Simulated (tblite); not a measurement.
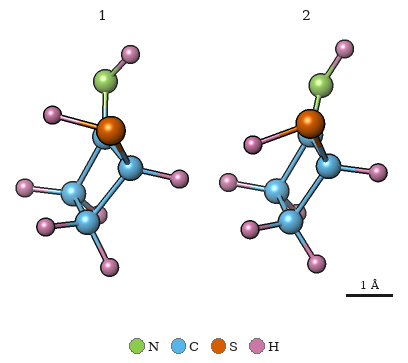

Two geometries of C4H7NS (charge +1, multiplicity 2), drawn at one scale. One is the start of a relaxation, the other its converged end. A ball-and-stick model, seen from a free direction.

Method: GFN2-xTB geometry optimisation, gas phase (tblite). 

Which one is relaxed?

Answer. Structure 2 is the relaxed one. After 70 geometry steps the energy has fallen by 54.7 kJ/mol. An H atom moves most after the best rigid fit: 0.79 Å. By element the largest moves are H 0.79 Å, N 0.32 Å, S 0.18 Å, C 0.16 Å. Some distances before and after: C–C 1.514 → 1.600 Å, C–N 1.282 → 1.216 Å, C–S 1.818 → 1.771 Å, C–C 1.506 → 1.483 Å. Among the angles between lasting bonds that change: C–N–H 110.2° → 131.3°, C–C–S 113.2° → 121.3°, S–C–H 114.3° → 107.9°. Among other motions, torsion angles change about C–S by about 40°. Cost: 0.21 s on 1 thread of AMD EPYC 9B45 (shared host).
